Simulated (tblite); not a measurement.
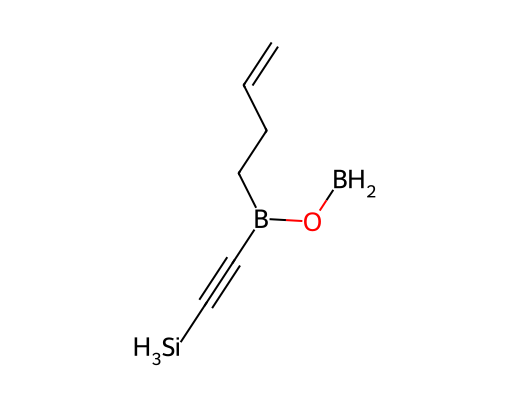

Figure made from data computed with tblite.

2D structure.

**Write the SMILES.**

BOB(C#C[SiH3])CCC=C

**Give the formula, hydrogens included.**

C6H12B2OSi.

**An optimisation with GFN2-xTB gave a structure of which point group?**

C1. Other conformers may differ.

Time and hardware: the GFN2-xTB harmonic vibrations run behind this (22 atoms in its input) took 1.1 s (wall time) on one thread of Arm Neoverse V1, with a peak memory of 0.18 GiB. The host was shared with other jobs.
